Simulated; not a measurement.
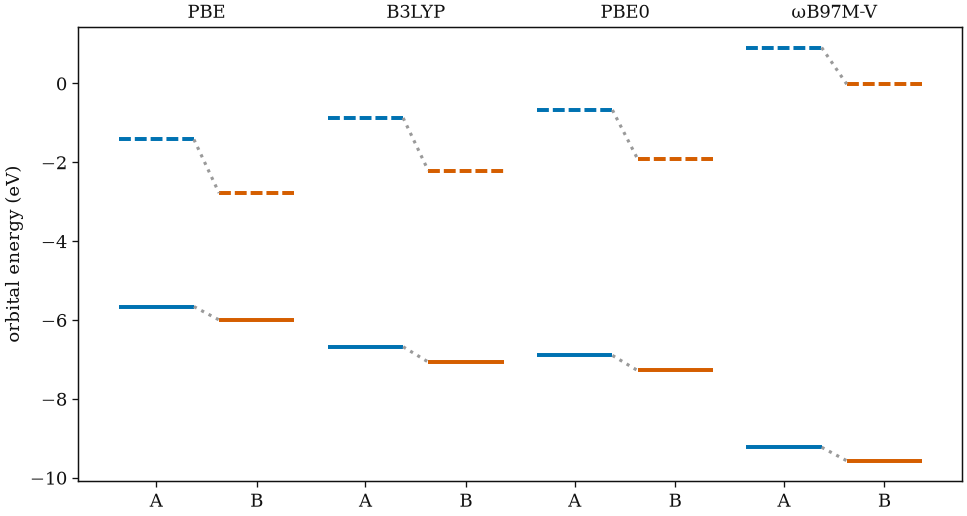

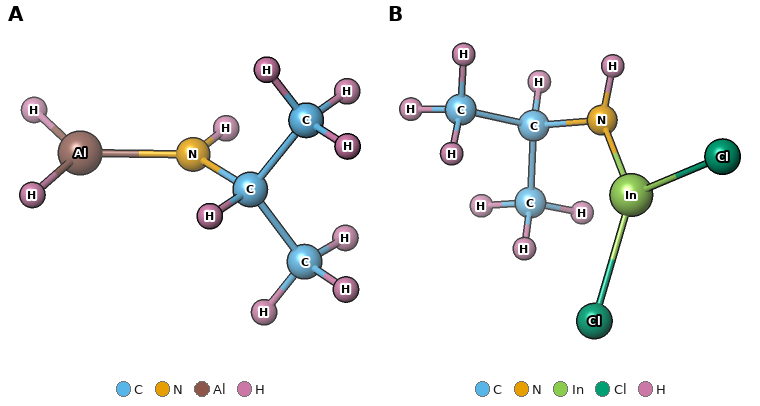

One change: A, C₃H₁₀AlN (SMILES CC(C)[NH][AlH2]), becomes B, C₃H₈Cl₂InN (SMILES CC(C)[NH][In]([Cl])[Cl]). AlH₂ on N is replaced by InCl₂ (bound through In). HOMO (solid) and LUMO (dashed) computed in def2-TZVPP at PBE0-D4/def2-TZVP geometries, both minima by their frequencies, gas phase. Empty levels above zero depend strongly on the basis.

> What does the change do to HOMO and LUMO?

PBE: the HOMO falls by 0.34 eV, the LUMO falls by 1.36 eV, and the separation goes from 4.24 to 3.22 eV. B3LYP: the HOMO falls by 0.39 eV, the LUMO falls by 1.34 eV, and the separation goes from 5.80 to 4.85 eV. PBE0: the HOMO falls by 0.38 eV, the LUMO falls by 1.24 eV, and the separation goes from 6.23 to 5.37 eV. ωB97M-V: the HOMO falls by 0.34 eV, the LUMO falls by 0.93 eV, and the separation goes from 10.14 to 9.55 eV.

> Do the functionals agree on the effect?

They agree on the direction for both levels; the HOMO shift lies between −0.39 and −0.34 eV and the LUMO shift between −1.36 and −0.93 eV, while the separations themselves differ by up to 6.3 eV between functionals.

Note: core potentials past krypton; spin-orbit coupling is left out, and with In it can shift these values; one conformer of each flexible molecule.
